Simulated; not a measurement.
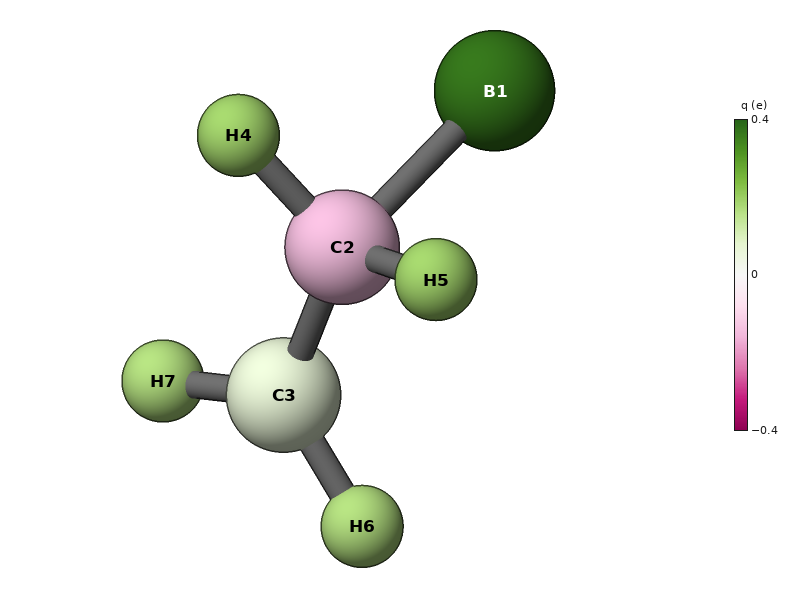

Atoms are coloured by their Mulliken charges. Charge +1, singlet. The computed structure is the end point of a PBE-D4/def2-SVP optimisation. No frequency run is at hand to confirm it as a minimum. Properties computed with RKS PBE-D4/def2-SVP.

Q: Which atom carries the highest charge (most positive or least negative)?

A: B1 (0.37 e).

Q: And the lowest?

A: C2 (−0.14 e).

List the Mulliken charges.

```tsv
atom	value (e)
B1	0.37
C2	−0.14
C3	0.06
H4	0.19
H5	0.19
H6	0.17
H7	0.17
```

Mulliken values depend strongly on the basis set and can even reverse the polarity of a bond.

Time and hardware: the run behind this (7 atoms in its input) took 13 s (wall time) on 2 threads of Arm Neoverse V1. The host was shared with other jobs. The program was a development build.
